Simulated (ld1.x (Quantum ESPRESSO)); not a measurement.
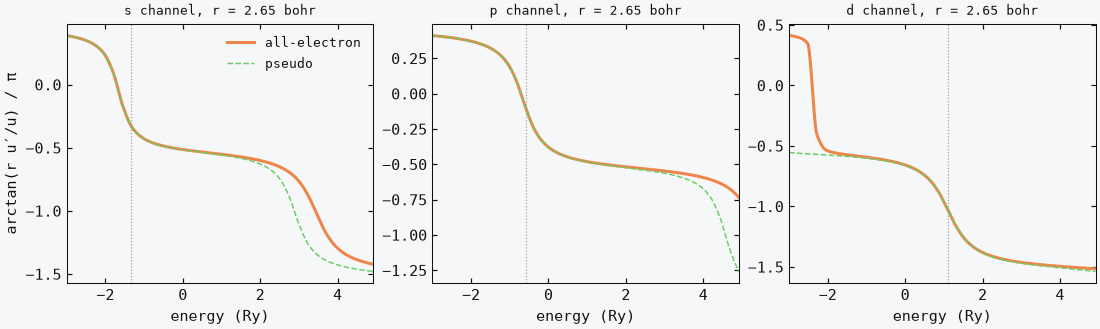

Unwrapped phase arctan(r u′/u) in units of π against energy, all-electron (solid) and pseudo (dashed); the pseudo phase is matched to the all-electron one at the reference energy. Here u = r R(r). A near-vertical step is a level narrower than the spacing of the points behind the curves. The dotted line marks the reference energy of the channel.

Input of ld1.x (Quantum ESPRESSO) 7.5:

```
 &input
   title='Bi', zed=83., rel=1, dft='PBE', iswitch=3,
   config='[Xe] 4f14 5d10 6s2 6p2.5 6d-2',
   nld=3, rlderiv=2.65, eminld=-3.0, emaxld=5.0, deld=0.02
 /
 &inputp
   pseudotype=2, tm=.true., lloc=0,
   nlcc=.true., rcore=1.65,
   file_pseudopw='Bi.UPF', file_wfcaegen='ae.wfc', file_wfcncgen='nc.wfc', file_beta='beta', file_chi='chi'
 /
3
6P  2  1   2.50   0.00  2.45  2.45  0.0
6D  3  2  -2.00   1.12  1.90  1.90  0.0
6S  1  0   2.00   0.00  1.70  1.70  0.0
 &test
   configts(1)='6s2 6p2.5'
 /
```

Command:
```bash
ld1.x < Bi.in > Bi.out
```

Functional and relativity: PBE, scalar-relativistic.

Question: Does the potential have spurious states?

Answer: Going away from the reference energies, the phases part by more than π/2 in: p at about 4.8 Ry (above its reference energy, pseudo phase lower); d at about -2.4 Ry (below its reference energy, pseudo phase lower, at the 5d core level, which only the all-electron atom has). Such a step is either a state that only one of the two atoms has or an ordinary level shifted in energy. The separate test gives: ghost state below the valence levels: d at -48.9 eV. The bound ghosts lie below the range of the plot.

Question: How far from the reference energy is each channel transferable, at a tolerance of 0.05 rad?

Answer: s: up to about 1.7 Ry; p: up to about 3.0 Ry; d: between about -1.6 and 4.5 Ry.

The calculation behind this needed 1.9 s of wall time on one thread (processor not recorded).
